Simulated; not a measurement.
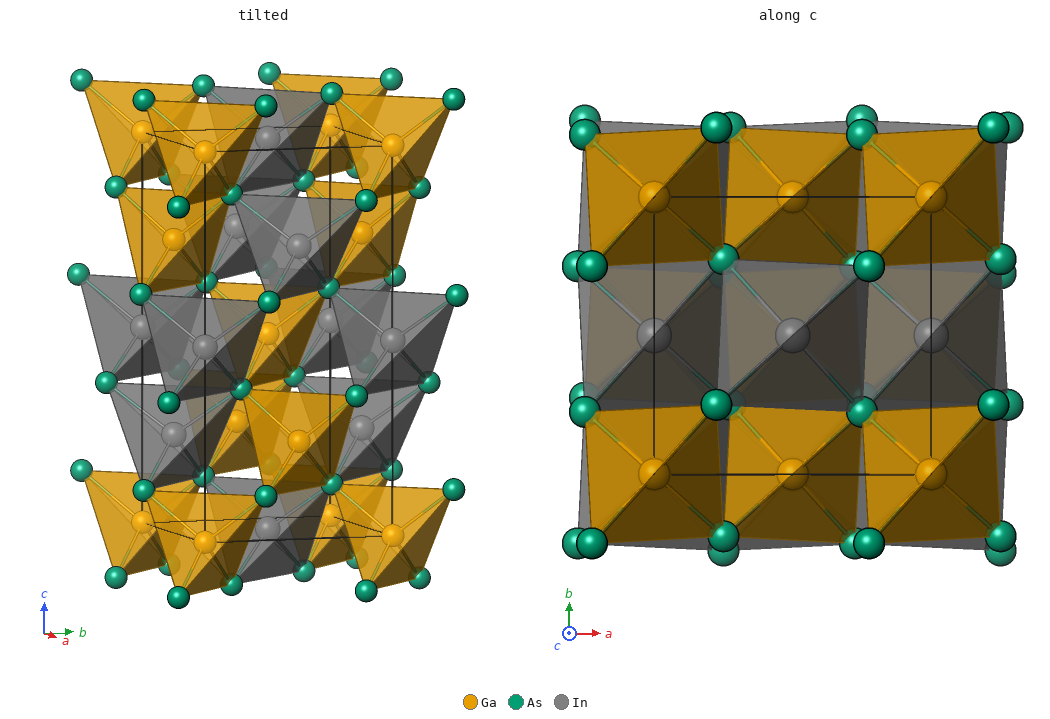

View slightly off an axis and along the c axis, drawn as a polyhedral model. One conventional unit cell is framed, with atoms on its boundary repeated. Some atoms of the next cells are drawn as well.

InGaAs$_{2}$, space group I-42d (No. 122), a = 5.90 Å, b = 5.90 Å, c = 11.70 Å, α = 90.00°, β = 90.00°, γ = 90.00°.

Electronic-structure method: difference of finished runs, DFT, r2SCAN, plane waves, PAW. Parameters: plane-wave cutoff 500 eV.

Is it conducting or gapped at this level?

A semiconductor at this level, with a gap of 0.45 eV.

Starting structure: a structure type filled with these elements by a generator (whether the compound takes this form wasn't checked). Earlier steps of the study may have refined or changed the cell and positions. The program was used for an electronic-structure calculation on it.
